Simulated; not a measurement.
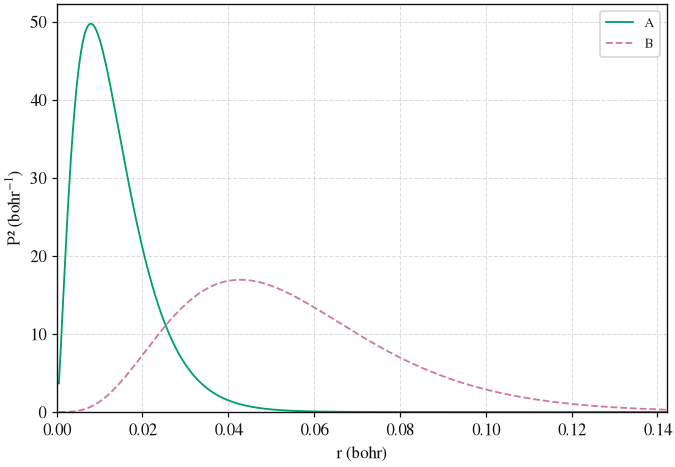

Np⁷⁵⁺ (Z = 93, 18 electrons); electrons: [Ar]. The calculation used the in-house radial solver at this level: Dirac Kohn-Sham, PBE, spin-unpolarised, spherical densities, finite nucleus.

The plot shows the radial probability densities P² (large components) of 2p3/2 and 1s.

Q: Which curve belongs to which orbital?

Answer: A is 1s; B is 2p3/2. 1s: outer maximum at 0.00797 bohr, ⟨r⟩ = 0.0134 bohr, 0 nodes, eigenvalue −125.3 keV; 2p3/2: outer maximum at 0.0428 bohr, ⟨r⟩ = 0.0547 bohr, 0 nodes, eigenvalue −23.88 keV.

Run time: the run behind this took 0.06 s of wall time on one thread (processor not recorded).
